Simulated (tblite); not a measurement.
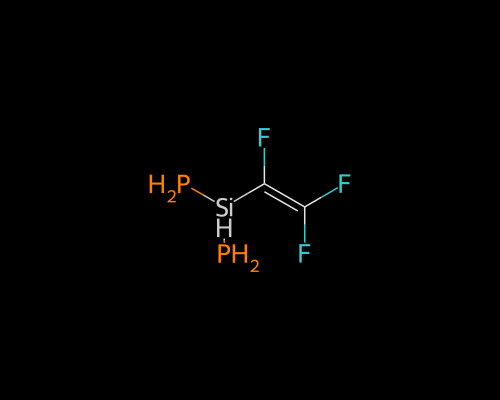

The picture comes from a calculation with tblite.

2D structure.

Question: Transcribe the drawing into SMILES.

Answer: FC(F)=C(F)[SiH](P)P

Question: What is the molecular formula?

Answer: C2H5F3P2Si.

Question: An optimisation with GFN2-xTB gave a structure of which point group?

Answer: C1. Other conformers may differ.

The GFN2-xTB harmonic vibrations run behind this (13 atoms in its input) took 0.46 s of wall time on one thread of Arm Neoverse V2, with a peak memory of 0.18 GiB. The host was shared with other jobs.
